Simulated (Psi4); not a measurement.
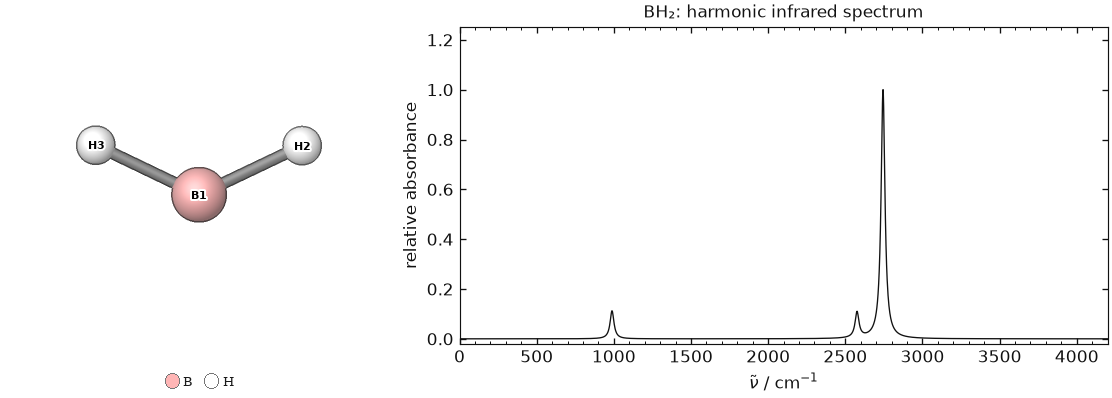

Infrared spectrum of BH₂, SMILES [BH2], doublet. Unscaled harmonic wavenumbers and double-harmonic intensities, ωB97X-D/def2-SVP (dispersion in the functional's name), Psi4 1.11, at a geometry relaxed at this level, isolated molecule. Lorentzian lines of 30 cm⁻¹ full width. Close modes add up in the curve.

Q: List the modes.

A:
```csv
cm⁻¹,km/mol
988.3,12.5
2576.0,11.5
2744.4,111.2
```

Note: double-zeta basis.

Run time: the Psi4 run behind this (3 atoms in its input) took 17 s on one thread of Intel Xeon 6975P-C (Granite Rapids). The command was `psi4 -n 1 bh2.dat bh2.out`. The host was shared with other jobs.
